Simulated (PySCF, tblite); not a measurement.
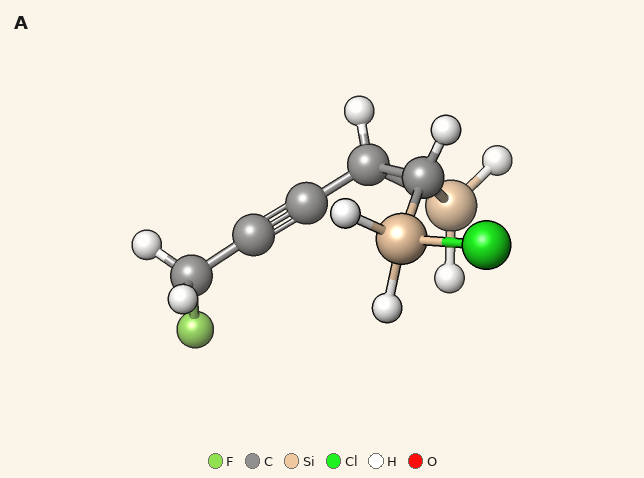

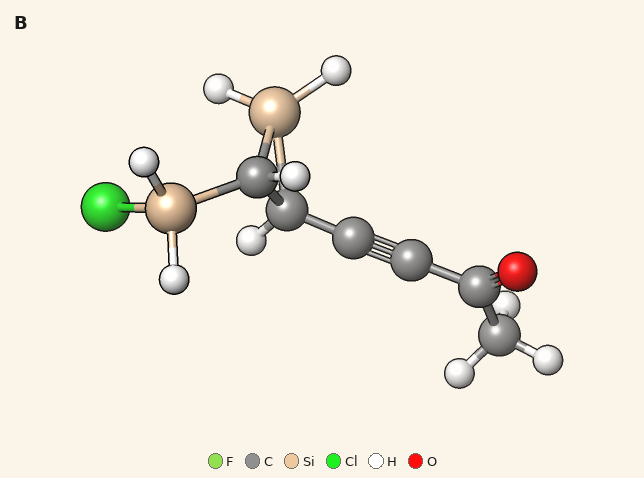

Two related species, optimised with GFN2-xTB; properties computed with PySCF 2.14.0. Both: charge 0, singlet.

Question. What are A and B?

Answer. A is C5H8ClFSi2 (FCC#C[C@@H]1[SiH2][C@@H]1[SiH2]Cl), B is C6H9ClOSi2 (CC(=O)C#C[C@@H]1[SiH2][C@H]1[SiH2]Cl).

Compare them. With PBE0/pcSseg-1: dipole moment (D), HOMO–LUMO gap (eV), HOMO energy (Kohn–Sham orbital) (eV), shielding of Cl (ppm), Hirshfeld charge of Cl (e), IAO charge of Cl (e). With GFN2-xTB: mean Cl–Si length (Å).

```json
{"quantity": "dipole moment (D)", "A": "2.07", "B": "2.85"}
{"quantity": "HOMO–LUMO gap (eV)", "A": "6.40", "B": "5.65"}
{"quantity": "HOMO energy (Kohn–Sham orbital) (eV)", "A": "−6.99", "B": "−7.11"}
{"quantity": "shielding of Cl (ppm)", "A": "1012.0", "B": "1021.9"}
{"quantity": "Hirshfeld charge of Cl (e)", "A": "−0.14", "B": "−0.11"}
{"quantity": "IAO charge of Cl (e)", "A": "−0.32", "B": "−0.32"}
{"quantity": "mean Cl–Si length (Å)", "A": "2.026", "B": "2.024"}
```

Each is one conformer, and GFN2-xTB frequency runs at these geometries show minima.

The geometry is semi-empirical. Around Si such bond lengths and angles can be off by a tenth of an ångström or more and by several degrees, and values that hang on the shape move with them.

Wall time of the runs with 17 to 19 atoms in the input: PBE0/pcSseg-1 NMR shielding in PySCF (2 runs), 75 s to 1.7 min each. They ran on one thread of Arm Neoverse N1. The times give a sense of scale. The hosts were shared with other jobs, which can slow a run.
